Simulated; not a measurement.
BSiH4O2F (SMILES OB(F)O[SiH3]): methods side by side

BSiH4O2F: 9 atoms, total charge 0, spin state singlet. SMILES: `OB(F)O[SiH3]`. The coordinates come from a PBE0-D4/def2-TZVP relaxation. This is one conformer, not always the lowest.

```xyz
9

O    -1.6141    0.5567    0.3940
B    -0.3954    1.1571    0.3527
F    -0.2773    2.4508    0.6579
O     0.7089    0.4669    0.0062
Si    0.9342   -1.1149   -0.4250
H    -2.3225    1.1499    0.6541
H     2.3819   -1.2739   -0.6909
H     0.1545   -1.4276   -1.6478
H     0.5182   -2.0110    0.6818
```

Quantity: the energy change with the Si5–H8 bond stretched from 1.484 to 2.225 Å, in eV. The values are calculated.

| level | kind | program | value (eV) | less CCSD(T)/6-31G* | CPU time (all runs) |
| --- | --- | --- | --- | --- | --- |
| r2SCAN/6-31G* (spherical functions) (restricted) | meta-GGA | unnamed code | 1.94 | +0.08 | 13 s |
| PBE0/6-31G* (spherical functions) (restricted) | global hybrid | unnamed code | 1.99 | +0.13 | 9 s |
| r2SCAN0/6-31G* (spherical functions) (restricted) | hybrid meta-GGA | unnamed code | 2.08 | +0.22 | 15 s |
| HSE06/6-31G* (spherical functions) (restricted) | range-separated hybrid | unnamed code | 1.99 | +0.13 | 11 s |
| B2PLYP/6-31G* (spherical functions) (restricted) | double hybrid | unnamed code | 2.03 | +0.17 | 11 s |
| RPA@PBE/6-31G* (spherical functions) (restricted) | RPA | unnamed code | 1.85 | -0.01 | 12 s |
| CCSD(T)/6-31G* (spherical functions) (restricted) | coupled cluster or CI | unnamed code | 1.86 | 0.00 | 24 s |
| CCSD/6-31G* (spherical functions) (restricted) | coupled cluster or CI | unnamed code | 1.90 | +0.04 | 22 s |

Differences are taken from CCSD(T)/6-31G* (spherical functions) (restricted) for orientation; it has basis-set and higher-order errors of its own. The first shape isn't each level's own minimum. The values span 1.85 to 2.08 eV. CPU times are rough (shared hosts): they show what a rung costs within a factor of a few.

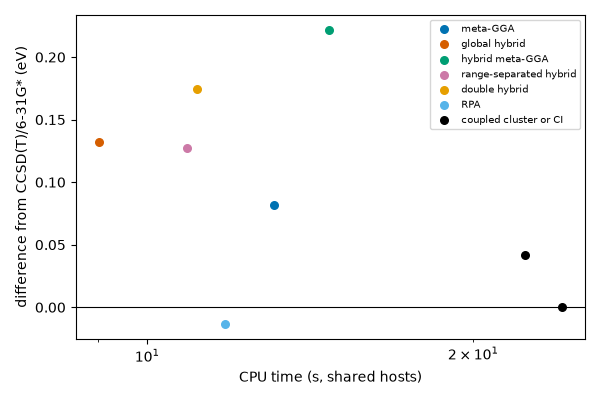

Difference from CCSD(T)/6-31G* against processor time, one point a level.

Hardware used for the timed runs behind this: one thread of Intel Xeon 6975P-C (Granite Rapids). The machines were shared with other jobs. The program was a development build.
